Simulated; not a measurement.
**1T-NbSTe monolayer in a perpendicular field**

Aim: how the 1T-NbSTe monolayer screens a field along its normal, and what the field does to its bands. A positive field points along +c.

Program: an electronic-structure code. Level of theory: plane-wave DFT, PBE-D3(BJ), built-in PAW. Results are calculated unless marked as measured.

## 1. Starting point

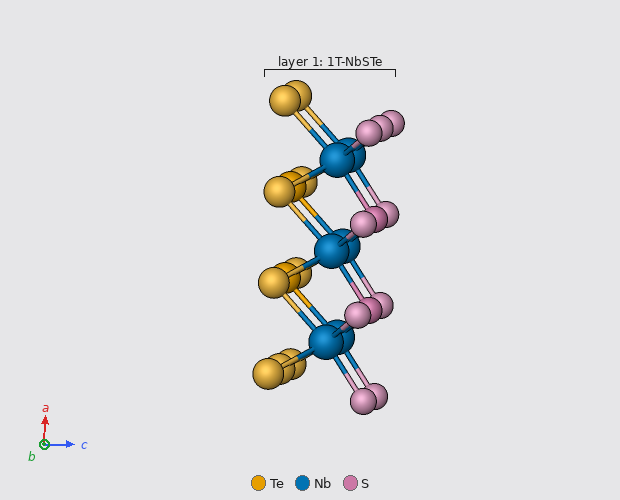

The starting structure, seen from the side, with the c axis across the page (tellurium orange, niobium blue, sulfur pink). 2×1×1 cells are drawn. Some periodic images of atoms are drawn too.

The cell holds 3 atoms: 1 Te, 1 Nb and 1 S. Cell: a = 3.724 Å, b = 3.724 Å, c = 37.574 Å, α = 90.0°, β = 90.0°, γ = 120.0°. Vacuum lies along c.

## 2. Relaxation

The starting cell is a guess, so the in-plane lattice and the atoms are relaxed first, with the slab cut off from its images along the normal.

input.yaml reads:

```yaml
crystal:
  lattice:
    - [3.723864, 0.0, 0.0]
    - [-1.861932, 3.2249608242, 0.0]
    - [0.0, 0.0, 37.5739510811]
  atoms:
    - { symbol: Te, position: [0.6666666667, 0.3333333333, 0.4564332338] }
    - { symbol: Nb, position: [0.0, 0.0, 0.5072725113], spin: 1.0 }
    - { symbol: S, position: [0.3333333333, 0.6666666667, 0.5435667662] }
  periodic: [true, true, false]
magnetization:
  spin_polarized: true
kpoints:
  mp_grid: { grid: [12, 12, 1] }
hamiltonian:
  xc: pbe
  dispersion: d3bj
scf:
  occupations: { method: fermi_dirac, width: 0.05 }
  convergence: { dr2_threshold: 1.0e-09 }
relax:
  f_tol: 0.004
  max_steps: 90
  cell: {}
output:
  write_potential: true
  write_density: true
  volumetric_format: npy
```

On the command line:

```sh
dft run input.yaml --threads 2 --pin off --max-ram 3072MiB --backend cpu --events-out ev --progress --plain --runs-dir out
```

Numbers of over 12 decimals in the logs are rounded to 6 here.

Log:

```text
Warning: relax.cell: scf.convergence.dr2_threshold = 1e-9 eV is looser than the 1.70263214704e-10 eV advised for a relaxation that steers and ends on the stress (1e-10 eV for each atom of the cell: 3, times the square of relax.cell.stress_2d_tol = 0.05 N/m over 13.3 Å (the atoms' height at the walk's start and 5 Å past either face), 3.767e-2 GPa, over a crystal's default 0.05). What an SCF threshold leaves in a stress goes as its square root, and in the free energy as the threshold itself, and one threshold admits the most on a small cell: [figures from the program's tests cut] Set scf.convergence.dr2_threshold to 1.70263214704e-10 eV or tighter. [rest of the remark cut]
Engine: dft, x86_64-unknown-linux-gnu
Pseudopotentials: kind: paw
Pseudopotential: Te, paw, valence charge 16, recommended cutoff 420 eV (normal), Te.paw
Pseudopotential: Nb, paw, valence charge 13, recommended cutoff 420 eV (normal), Nb.paw
Pseudopotential: S, paw, valence charge 6, recommended cutoff 420 eV (normal), S.paw
Functional definition: PBE
  parameter kappa = 0.804
  parameter beta = 0.066725
  exchange = pbe_x(kappa = kappa, mu = beta*pi^2/3)
  correlation = pbe_c(beta = beta)
Crystal: 3 atoms, lattice volume = 451.237 Å³
Basis set: ecut = 420 eV, 8861 PW (Γ), exchange–correlation on 50×50×512 points (8 copies of the dense FFT grid, shifted against one another)
Bands: 22, of which v1, the nominal top of the filled ones, is band 18 counted from 1 (17 counted from 0)
Symmetry: 6 space group operations
Space group: P3m1 (ITA 156), of the structure as read, at distance tolerance 7.7e-5 Å
Magnetic group: BNS 156.49 (UNI 1279), of the structure as read, at distance tolerance 7.7e-5 Å
k-points: 19 of 144 (time reversal used)
Non-local potential: Te, projectors of the file, l = 0: 2, l = 1: 2, l = 2: 2, l = 3: 2
Non-local potential: Nb, projectors of the file, l = 0: 3, l = 1: 2, l = 2: 2, l = 3: 1
Non-local potential: S, projectors of the file, l = 0: 2, l = 1: 2, l = 2: 2
PAW form: soft (Blöchl's): semilocal exchange-correlation on the pseudo side does not see the compensation charge
PAW one-centre angular grid: Te, 590 points (default); XC on 64 Gauss nodes
PAW one-centre angular grid: Nb, 590 points (default); XC on 64 Gauss nodes
PAW one-centre angular grid: S, 110 points (default); XC on 64 Gauss nodes
Initial density: superposition of atomic densities (neutral atoms: chi_scale 0, normalization atom)
Starting moments: Σ|m| = 1 μB on 1 of 3 sites
Initial wavefunctions: pseudopotential atomic-orbital guess
Functional: x = pbe(κ = 0.804, μ = 0.219515), c = pbe(β = 0.066725)
SCF iter   1: F=—  HF=-12437.527237 eV  |F-HF|=—  |Δ(HF+E_count)|=         —  Δρ=1.24e-2 (↑1.24e-2 ↓1.03e-2)  dr2=4.36e0  dr2_m=2.13e-2  M=0.709 μB ∫|m|=0.831 μB  β_m=0.30  ethr=3.10e-3  ⟨swp⟩=15.8  Hψ=6858  notcnv=0
Mixer restart at iter 1: flushing history
preconditioner: auto → LDOS  [metal: Δε(μ)=0.117 eV  Ē_g=7.364 eV  σ=0.050 eV  W_gap=0.50  n_scr=20 (ndim 8)  ℏωp=7.2 eV  f_vac=0.797  D(μ)=1.55/eV (n_scr^D=8)]
spin=Collinear: LDOS preconditioning applied to the charge; magnetization (m = ρ↑ − ρ↓) channel mixes plain (no charge-response kernel on spin).
SCF iter   2: F=—  HF=-12437.141440 eV  |F-HF|=—  |Δ(HF+E_count)|=   3.86e-1  Δρ=7.58e-3 (↑7.58e-3 ↓6.42e-3)  dr2=1.54e0  dr2_m=1.02e-2  M=0.687 μB ∫|m|=0.817 μB  β_m=0.49  ethr=3.10e-3  ⟨swp⟩=3.1  Hψ=1736  notcnv=0
SCF iter   3: F=—  HF=-12437.138387 eV  |F-HF|=—  |Δ(HF+E_count)|=   3.05e-3  Δρ=2.22e-3 (↑2.08e-3 ↓2.22e-3)  dr2=3.79e-2  dr2_m=1.14e-3  M=0.649 μB ∫|m|=0.774 μB  β_m=0.65  ethr=3.10e-3  ⟨swp⟩=3.2  Hψ=1782  notcnv=0
SCF iter   4: F=—  HF=-12437.154039 eV  |F-HF|=—  |Δ(HF+E_count)|=         —  Δρ=1.22e-3 (↑1.22e-3 ↓7.21e-4)  dr2=6.77e-3  dr2_m=3.14e-3  M=0.541 μB ∫|m|=0.640 μB  β_m=0.65  ethr=1.08e-4  ⟨swp⟩=3.2  Hψ=2282  notcnv=0
SCF iter   5: F=—  HF=-12437.154130 eV  |F-HF|=—  |Δ(HF+E_count)|=   9.14e-5  Δρ=5.45e-4 (↑5.45e-4 ↓5.41e-4)  dr2=8.32e-5  dr2_m=1.19e-3  M=0.506 μB ∫|m|=0.594 μB  β_m=0.83  ethr=1.93e-5  ⟨swp⟩=3.3  Hψ=1829  notcnv=0
SCF iter   6: F=—  HF=-12437.155331 eV  |F-HF|=—  |Δ(HF+E_count)|=   1.20e-3  Δρ=3.98e-4 (↑3.76e-4 ↓3.98e-4)  dr2=3.77e-4  dr2_m=5.85e-4  M=0.428 μB ∫|m|=0.499 μB  β_m=0.86  ethr=2.38e-7  ⟨swp⟩=4.3  Hψ=2141  notcnv=0
SCF iter   7: F=—  HF=-12437.156161 eV  |F-HF|=—  |Δ(HF+E_count)|=   8.29e-4  Δρ=2.78e-4 (↑2.78e-4 ↓2.72e-4)  dr2=3.26e-5  dr2_m=3.04e-4  M=0.339 μB ∫|m|=0.392 μB  β_m=0.15  ethr=2.38e-7  ⟨swp⟩=4.1  Hψ=2122  notcnv=0
SCF iter   8: F=—  HF=-12437.156340 eV  |F-HF|=—  |Δ(HF+E_count)|=   1.79e-4  Δρ=2.20e-4 (↑2.16e-4 ↓2.20e-4)  dr2=6.54e-5  dr2_m=1.72e-4  M=0.302 μB ∫|m|=0.348 μB  β_m=0.31  ethr=9.30e-8  ⟨swp⟩=3.3  Hψ=1921  notcnv=0
SCF iter   9: F=—  HF=-12437.157002 eV  |F-HF|=—  |Δ(HF+E_count)|=   6.62e-4  Δρ=1.07e-4 (↑1.07e-4 ↓1.05e-4)  dr2=5.86e-5  dr2_m=2.60e-5  M=0.148 μB ∫|m|=0.166 μB  β_m=0.80  ethr=9.30e-8  ⟨swp⟩=4.5  Hψ=2595  notcnv=0
SCF iter  10: F=—  HF=-12437.157176 eV  |F-HF|=—  |Δ(HF+E_count)|=   1.74e-4  Δρ=3.85e-5 (↑3.85e-5 ↓3.66e-5)  dr2=1.36e-5  dr2_m=2.62e-6  M=0.116 μB ∫|m|=0.131 μB  β_m=0.72  ethr=9.30e-8  ⟨swp⟩=3.1  Hψ=1844  notcnv=0
SCF iter  11: F=—  HF=-12437.157190 eV  |F-HF|=—  |Δ(HF+E_count)|=   1.36e-5  Δρ=2.02e-5 (↑2.02e-5 ↓1.68e-5)  dr2=3.11e-6  dr2_m=1.23e-6  M=0.108 μB ∫|m|=0.123 μB  β_m=0.81  ethr=3.87e-8  ⟨swp⟩=2.9  Hψ=1758  notcnv=0
SCF iter  12: F=—  HF=-12437.157196 eV  |F-HF|=—  |Δ(HF+E_count)|=   6.39e-6  Δρ=1.18e-5 (↑1.15e-5 ↓1.18e-5)  dr2=1.83e-7  dr2_m=5.45e-7  M=0.095 μB ∫|m|=0.107 μB  β_m=0.87  ethr=8.89e-9  ⟨swp⟩=3.3  Hψ=1950  notcnv=0
SCF iter  13: F=—  HF=-12437.157199 eV  |F-HF|=—  |Δ(HF+E_count)|=   3.28e-6  Δρ=8.53e-6 (↑7.25e-6 ↓8.53e-6)  dr2=5.08e-8  dr2_m=2.52e-7  M=0.082 μB ∫|m|=0.093 μB  β_m=0.93  ethr=5.23e-10  ⟨swp⟩=5.1  Hψ=2742  notcnv=0
SCF iter  14: F=—  HF=-12437.157201 eV  |F-HF|=—  |Δ(HF+E_count)|=   1.33e-6  Δρ=5.18e-6 (↑4.62e-6 ↓5.18e-6)  dr2=3.40e-8  dr2_m=9.61e-8  M=0.073 μB ∫|m|=0.083 μB  β_m=0.97  ethr=1.45e-10  ⟨swp⟩=4.8  Hψ=2677  notcnv=0
SCF iter  15: F=—  HF=-12437.157202 eV  |F-HF|=—  |Δ(HF+E_count)|=   8.02e-7  Δρ=2.63e-6 (↑2.28e-6 ↓2.63e-6)  dr2=1.27e-8  dr2_m=2.33e-8  M=0.064 μB ∫|m|=0.072 μB  β_m=0.90  ethr=9.72e-11  ⟨swp⟩=5.0  Hψ=2804  notcnv=0
SCF iter  16: F=—  HF=-12437.157202 eV  |F-HF|=—  |Δ(HF+E_count)|=   3.04e-7  Δρ=8.71e-7 (↑8.71e-7 ↓8.65e-7)  dr2=1.06e-9  dr2_m=2.92e-9  M=0.056 μB ∫|m|=0.063 μB  β_m=0.89  ethr=3.63e-11  ⟨swp⟩=5.4  Hψ=2892  notcnv=0
[...]
relax step   5: F+E_penalty+E_count = -12437.44227126 eV  Δ(F+E_penalty+E_count) = -3.222e-3 eV  max|allowed force component| = 3.576e-2 eV/Å  Δτ_max = 0.0206 Å  P = -0.091 N/m  Ω = 396.087 Å³  energy of the carried Pulay correction = +1.147e-3 eV  fix = [c, alpha, beta]  reactions: c -0.000 N/m  (11 SCF iters, accepted)
[...]
relax step   6: F+E_penalty+E_count = -12437.44235889 eV  Δ(F+E_penalty+E_count) = -8.763e-5 eV  max|allowed force component| = 6.250e-3 eV/Å  Δτ_max = 0.0020 Å  P = +0.011 N/m  Ω = 395.674 Å³  energy of the carried Pulay correction = +1.156e-3 eV  fix = [c, alpha, beta]  reactions: c +0.000 N/m  (9 SCF iters, accepted)
[...]
relax step   7: F+E_penalty+E_count = -12437.44235987 eV  Δ(F+E_penalty+E_count) = -9.822e-7 eV  max|allowed force component| = 6.768e-5 eV/Å  Δτ_max = 0.0003 Å  P = -0.000 N/m  Ω = 395.723 Å³  energy of the carried Pulay correction = +1.155e-3 eV  fix = [c, alpha, beta]  reactions: c -0.000 N/m  (6 SCF iters, accepted)
Basis set: ecut = 420 eV, 7691 PW (Γ), exchange–correlation on 48×48×512 points (8 copies of the dense FFT grid, shifted against one another)
Initial wavefunctions: pseudopotential atomic-orbital guess (no wavefunctions were taken with the density)
iter 1 solved again at ethr=2.15e-7 eV; its pass at ethr=3.10e-3 eV (dr2=7.53e-5 eV) is discarded
SCF iter   1: F=—  HF=-12437.441366 eV  |F-HF|=—  |Δ(HF+E_count)|=         —  Δρ=2.76e-5 (↑2.76e-5 ↓2.76e-5)  dr2=2.05e-6  dr2_m=1.27e-11  M=-0.000 μB ∫|m|=0.000 μB  β_m=0.65  ethr=2.15e-7  ⟨swp⟩=6.3  Hψ=10968  notcnv=0
preconditioner: auto → LDOS  [metal: Δε(μ)=0.003 eV  Ē_g=7.456 eV  σ=0.050 eV  W_gap=0.01  n_scr=18 (ndim 8)  ℏωp=7.7 eV  f_vac=0.800  D(μ)=3.11/eV (n_scr^D=14)]
spin=Collinear: LDOS preconditioning applied to the charge; magnetization (m = ρ↑ − ρ↓) channel mixes plain (no charge-response kernel on spin).
SCF iter   2: F=—  HF=-12437.441334 eV  |F-HF|=—  |Δ(HF+E_count)|=   3.13e-5  Δρ=9.26e-6 (↑9.26e-6 ↓9.26e-6)  dr2=2.21e-7  dr2_m=6.85e-12  M=-0.000 μB ∫|m|=0.000 μB  β_m=0.56  ethr=5.85e-9  ⟨swp⟩=2.5  Hψ=1578  notcnv=0
SCF iter   3: F=—  HF=-12437.441335 eV  |F-HF|=—  |Δ(HF+E_count)|=   4.10e-7  Δρ=2.39e-6 (↑2.39e-6 ↓2.39e-6)  dr2=1.57e-8  dr2_m=6.75e-12  M=-0.000 μB ∫|m|=0.000 μB  β_m=0.64  ethr=6.31e-10  ⟨swp⟩=3.3  Hψ=1772  notcnv=0
SCF iter   4: F=—  HF=-12437.441335 eV  |F-HF|=—  |Δ(HF+E_count)|=   8.64e-8  Δρ=4.61e-7 (↑4.57e-7 ↓4.61e-7)  dr2=2.29e-9  dr2_m=4.62e-12  M=-0.000 μB ∫|m|=0.000 μB  β_m=0.75  ethr=4.49e-11  ⟨swp⟩=3.3  Hψ=1929  notcnv=0
SCF iter   5: F=—  HF=-12437.441335 eV  |F-HF|=—  |Δ(HF+E_count)|=   5.05e-9  Δρ=9.68e-8 (↑9.05e-8 ↓9.68e-8)  dr2=1.88e-10  dr2_m=2.05e-12  M=-0.000 μB ∫|m|=0.000 μB  β_m=0.66  ethr=6.55e-12  ⟨swp⟩=3.1  Hψ=1423  notcnv=0
SCF iter   6: F=-12437.441335 eV  HF=-12437.441335 eV  |F-HF|=1.51e-9  |Δ(HF+E_count)|=   1.66e-9  Δρ=4.67e-8 (↑2.80e-8 ↓4.67e-8)  dr2=3.27e-11  dr2_m=7.93e-13  M=-0.000 μB ∫|m|=0.000 μB  ethr=1.00e-12  ⟨swp⟩=11.0  Hψ=6392  notcnv=0
the starting moments were not kept: the SCF closed with an absolute magnetisation of 1.4e-5 μB, where they sum to 1 μB in size (1 site). That is at most 0.1 of that sum. Measured as dr2_m measures the in/out step, that magnetisation stands 3.3e-11 eV from none, at or under the dr2_threshold of 1.0e-9 eV: it is no larger than a step whose dr2_m would equal this threshold.
SCF 8 converged in 6 iterations: F = -12437.441335 eV  dr2 = 3.27e-11
relax step   8: F+E_penalty+E_count = -12437.44133481 eV  Δ(F+E_penalty+E_count) = +1.025e-3 eV  max|allowed force component| = 4.004e-4 eV/Å  Δτ_max = 0.0000 Å  P = -0.004 N/m  Ω = 395.723 Å³  fix = [c, alpha, beta]  reactions: c -0.000 N/m  stress off target by 3.97e-3 N/m on what of the cell is left free  SCF on the basis re-selected at this cell (its energy is not comparable with the rows above)  (6 SCF iters)
basis re-selected at this cell: Δ(F+E_penalty+E_count) = +1.025e-3 eV, ΔP = -0.004 N/m vs the last step (what re-selecting the basis moved, of the pressure what is left beyond the Pulay correction that the steps carried, after the strain that the cell walked since its last selection, with what the two solves' SCF thresholds leave and, on support functions, any second-order correction that the steps lacked; it is no measure of the basis error at this ecutwfc). The dense FFT grid was sized anew with the basis: this SCF ran on 24×24×256 points, the steps before it on 25×25×256, so part of this shift can come from that change (see relax.cell in the input reference). [rest of the remark cut]
WARN: The input density's exchange-correlation potential varies sharply where the density is thin. Do not read a vacuum level from v_tot or v_xc, or from such a field of the output density. On a cell that repeats whose density bears no net charge and no dipole along the vacuum's axis use v_es (v_loc + v_h of the components); under efield.dipole_correction with no amplitude use v_es + v_field, which holds any external [...]
SCF converged after 6 iterations
Magnetization: -0.0000 μB (17.5000 up, 17.5000 down)
Absolute magnetization: 0.0000 μB (∫|ρ↑−ρ↓|, with the PAW one-centre terms)
Spin contamination: 0.0000 ħ² per cell (⟨S²⟩ above its minimum at these occupations)
Per-site moments (μB) at R_I (Å): [(2.1055002082178282e-7, 1.161038), (-7.529104732963542e-6, 1.015762), (-6.788578744653962e-7, 1.015762)]
Free energy (F): -12437.441335 eV
Harris-Foulkes:  -12437.441335 eV  (|F-HF|=1.51e-9)
Internal energy: -12437.417099 eV  (E = F + TS)
E sigma→0 (E₀):  -12437.429217 eV
Entropy (-TS):   -0.024236 eV (-8.079 meV/atom)
Fermi energy:    -4.743394 eV
--- Per-component energies (eV) ---
  E_band       = -925.200741
  E_kinetic    = 681.720180
  E_local      = -84043.966221  (includes V_loc(G=0)·N_el)
  E_nonlocal   = -162.423125
  E_hartree    = 41748.223168
  E_xc         = -397.072428
  E_vxc        = -404.701748  (∫ρ·V_xc dr)
  E_paw        = -8336.013344  (= ΣΔE_a)
  E_vpaw       = -492.276395  (= ΣTr[D̂ρ^β])
  E_aug_tail   = -0.000168  (compensation charges beyond the density's cutoff)
  E_ewald      = 38073.157963
  E_disp       = -1.043124  (pairwise vdW)
  E_smearing   = -0.024236  (= −TS)
  E_closure    = 0.000000  (closes the sum)
  Σ components = -12437.441335   (vs F -12437.441335, Δ=0.00e0)
--- Forces (eV/Å), atoms counted from 1 ---
  atom   1  Te     0.00000000     0.00000000    -0.00040054
  atom   2  Nb     0.00000000    -0.00000000     0.00028442
  atom   3  S      0.00000000    -0.00000000     0.00011584
  max |Σ_I F_I| component: 2.81e-7 eV/Å
--- 2D stress c σ (N/m, compression-positive) ---
       -0.003969      -0.000000      -0.000000
       -0.000000      -0.003969      -0.000000
       -0.000000      -0.000000      -0.000000
  P = ½ c Tr σ = -0.0040 N/m
--- Band table (eV; the first three rows and the last of 38) ---
  k-point 0 ↑: bands = [... 14 lower, -7.4973, -4.7433, -4.7433, -4.3910, -3.9010, -3.9010, -1.1398, -0.8595]
  k-point 1 ↑: bands = [... 14 lower, -7.2109, -5.2837, -5.0115, -4.5524, -3.6891, -3.6397, -1.3610, -0.9875]
  k-point 2 ↑: bands = [... 14 lower, -6.9992, -6.3992, -5.3801, -4.7467, -3.6127, -3.3159, -1.8695, -1.1270]
  k-point 18 ↓: bands = [... 14 lower, -8.0162, -7.9324, -7.6230, -3.9058, -3.6408, -3.5384, -1.3810, -0.8178]
  the weakly bound empty levels are not read free of the cell's end (no_gap_told)
--- Relaxed structure (7 steps of the walk, 7 accepted, 1 SCFs on fresh bases) ---
  F+E_penalty+E_count = -12437.44133481 eV   max|allowed force component| = 4.004e-4 eV/Å   (the final SCF, on the basis selected at the relaxed cell)
  cell:  # Å, volume = 395.7234 Å³
    - [3.487282, 0, 0]
    - [-1.743641, 3.020075, 0]
    - [0, 0, 37.5739510811]
  atoms:
    - { symbol: Te, position: [0.666667, 0.333333, 0.454950] }
    - { symbol: Nb, position: [0, 0, 0.507296] }
    - { symbol: S, position: [0.333333, 0.666667, 0.545027] }
```

The job ended after 3.6 min (2 threads of Intel Xeon Platinum 8375C at 2.90GHz (Ice Lake), shared host; peak memory 0.93 GiB; 7 min of CPU time).

Relaxation path:

| step | energy less that of the first step (eV) | largest force component (eV/Å) | volume (Å³) |
| --- | --- | --- | --- |
| 1 | 0.0000 | 0.6015 | 451.24 |
| 2 | -0.2433 | 0.6688 | 409.22 |
| 3 | -0.2538 | 0.3963 | 382.16 |
| 4 | -0.2818 | 0.2446 | 397.30 |
| 5 | -0.2851 | 0.0358 | 396.09 |
| 6 | -0.2852 | 0.0063 | 395.67 |
| 7 | -0.2852 | 0.0001 | 395.72 |
| 8* | -0.2841 | 0.0004 | 395.72 |

Relaxation steps marked * repeat the geometry before them on a plane-wave basis chosen anew for their cell, so energy and pressure can jump there.

The run keeps the 6 symmetry operations that it works with, so distortions that break them were not tested.

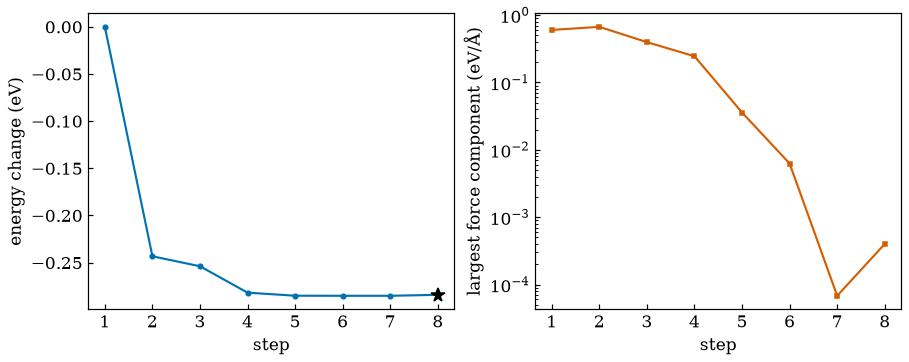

Energy and largest force along the relaxation. Stars mark steps on a basis chosen anew.

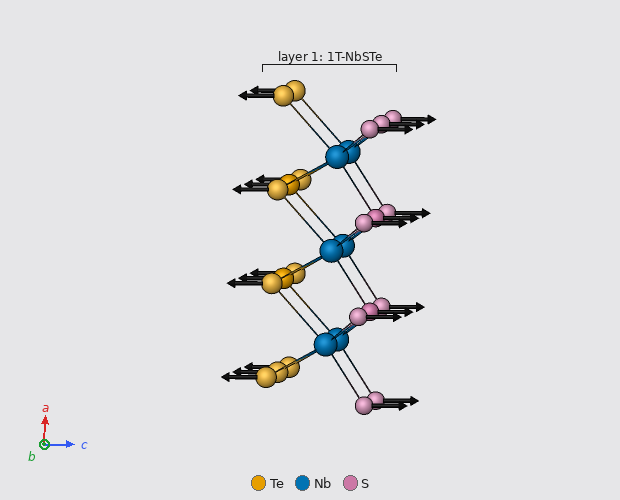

Displacements in the relaxation, exaggerated, measured against the changing cell; the longest in the cell stands for 0.06 Å. 2×1×1 cells are drawn. Some periodic images of atoms are drawn too.

```csv
cell as run,before,after,change
a (Å),3.724,3.487,-6.4 %
b (Å),3.724,3.487,-6.4 %
```

The atoms that moved most (Å, along periodic axes as changes of fractional coordinates times the final cell, across vacuum about the mean position):

```
atom     dx     dy      dz  length
 Te1  0.000  0.000  -0.056   0.056
  S3  0.000  0.000   0.055   0.055
```

The relaxed structure:

```xyz
3
Lattice="3.4873 0.0000 0.0000 -1.7436 3.0201 0.0000 0.0000 0.0000 37.5740" Properties=species:S:1:pos:R:3
Te    1.7436    1.0067   17.0943
Nb    0.0000    0.0000   19.0611
S     0.0000    2.0134   20.4788
```

Numbers from this step:

| Item | Value |
| --- | --- |
| energy at zero smearing | -12437.4292 eV |

The lattice constant a goes from 3.724 to 3.487 Å.

(Part 1 of 2 ends here.)

[Logs are printed without paths, hosts, clocks, repeated set-up lines and the standing remarks that a program may print on its own settings, such as how far it seeks lower states.]

[Hosts, paths, dates, database ids (printed as entryN), source tags and the programs' standing remarks are cut or masked in the printed files.]

[Maps of the electrostatic potential energy from the program leave out the sawtooth potential of an applied field or a dipole correction, so their vacuum need not be flat; planar profiles and work functions include it.]
